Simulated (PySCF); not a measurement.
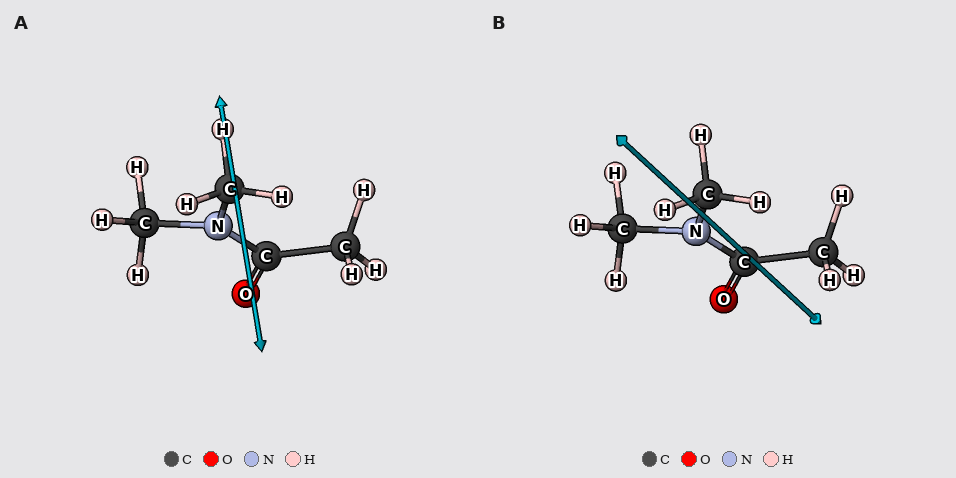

The double arrows show the directions of two transition dipoles from the ground state (lengths mean nothing). Geometry: a distorted geometry made from a computed GFN2-xTB structure, not a minimum. Properties computed with TDDFT CAM-B3LYP/def2-SVPD, vertical, gas phase, core orbitals frozen in the response (PySCF 2.14.0).

One belongs to singlet state 2 and one to singlet state 3. Which is which?

Answer. A: state 2, 6.25 eV (198 nm), oscillator strength 0.052, mainly HOMO → LUMO (weight 0.88).
B: state 3, 6.76 eV (183 nm), oscillator strength 0.17, mainly HOMO → LUMO+1 (weight 0.75).

The TDDFT CAM-B3LYP/def2-SVPD run behind this (15 atoms in its input) needed 23 s (wall time) on one thread (processor not recorded).
